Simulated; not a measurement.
# Al₂H₂ (singlet): inputs that go wrong at scale of all distances = 0.871

1 input is run for Al₂H₂ (singlet) as typed; the log has to tell whether the result can be used and what must change.

Computed with an electronic-structure code, Gaussian basis. Level: the settings change from run to run.

**1. The geometry**

The geometry derives from a PBE0/def2-TZVP stationary point (not a proven minimum). All distances are scaled together.

4 atoms, charge 0, spin multiplicity 1.

Atoms are counted from 1 here; the program's logs count them from 0.

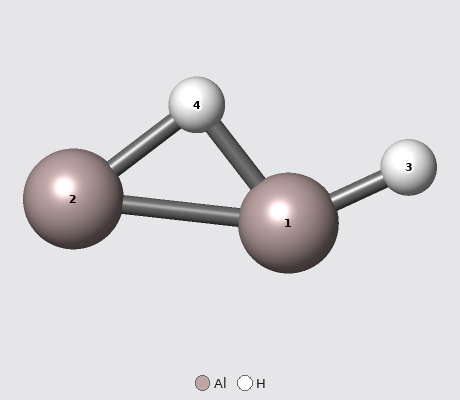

The geometry (aluminium light grey, hydrogen white); atoms are numbered from 1 in the order of the file.

**2. Attempt 1**

The input, in.yaml:

```yaml
crystal:
  periodic: [false, false, false]
  atoms:
    - {symbol: Al, position_ang: [0.000000, 0.080559, 1.101575]}
    - {symbol: Al, position_ang: [0.000000, -0.016809, -1.190570]}
    - {symbol: H, position_ang: [0.000000, -0.599424, 2.334602]}
    - {symbol: H, position_ang: [0.000000, -1.107114, 0.047697]}
basis:
  gaussian: {orbitals: STO-3G}
correlation: {method: sc_nevpt2, electrons: all, active_space: {window: {electrons: 2, orbitals: 2}}}
magnetization: {spin_polarized: true, initial_magnetization: 0}
```

On the command line:

```console
dft run in.yaml --threads 1 --pin off --events-out ev --progress --plain --max-ram 2393MiB
```

Log:

```text
Error: invalid value for `correlation.active_space`: it starts from restricted Hartree–Fock orbitals; set hamiltonian.xc: hf without magnetization.spin_polarized
```

It took 0.03 s on 1 thread of Arm Neoverse V1, shared host.

What is wrong: The run was refused. An active space is asked on unrestricted orbitals. To mend it, drop spin_polarized: true.

**3. How the runs ended**

| attempt | level | ended | cause | time |
| --- | --- | --- | --- | --- |
| 1 | NEVPT2(2,2)/STO-3G | refused | an active space is asked on unrestricted orbitals | 0.03 s |

1 refused.
